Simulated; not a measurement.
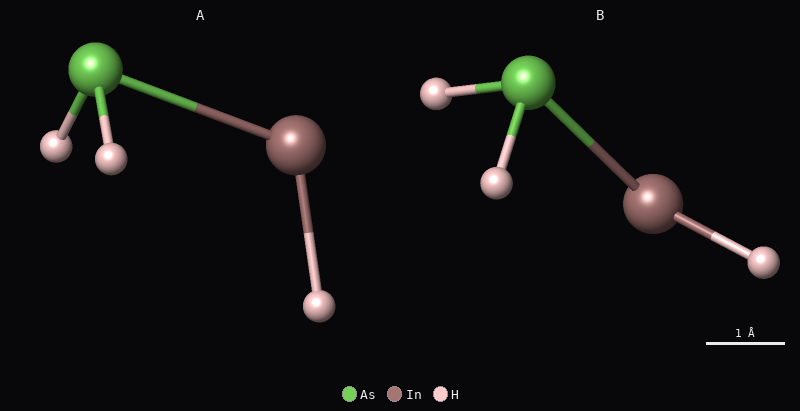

Two geometries of InAsH3 (multiplicity 2), drawn at one scale. One is the start of a relaxation, the other its converged end. Style: ball-and-stick. Shown from a free direction.

All numbers below come from UKS PBE/def2-SVPD. (collinear spin; force threshold 0.015 eV/Å; at most 40 steps)

Question: Which of the two is the end point?

Answer: Structure B is the relaxed one. The run was meant to prepare an end point of a later path (torsion) calculation, from a guessed geometry; whether the relaxed structure still is that end point isn't judged here. The largest move after the best rigid fit is that of the In atom, 1.05 Å. By element the largest moves are In 1.05 Å, H 0.92 Å, As 0.46 Å. Some distances before and after: H–In 2.093 → 1.808 Å, As–In 2.929 → 2.714 Å, As–H 1.512 → 1.546 Å. Bond angles that change, for instance: In–As–H 81.1° → 92.4°, In–As–H 81.2° → 87.2°, H–As–H 88.9° → 91.5°. Among other motions, groups turn about As–In by about 110°. The energy falls by 35.4 kJ/mol in 12 accepted moves (14 points after the start). Largest force component: 0.9 eV/Å at the start, 0.0044 eV/Å at the end. The line search rejected the trial steps at points 2, 12 of the run, counted from 0.

Cost: the PBE/def2-SVPD relaxation behind this (5 atoms in its input) needed 28 s on 2 threads of Intel Xeon Platinum 8488C (Sapphire Rapids), with a peak memory of 0.18 GiB. Command: `dft run input.yaml --threads 2 --pin off --max-ram 3072MiB --backend cpu --events-out ev --progress --plain --runs-dir out`. The host was shared with other jobs. The program was a development build.
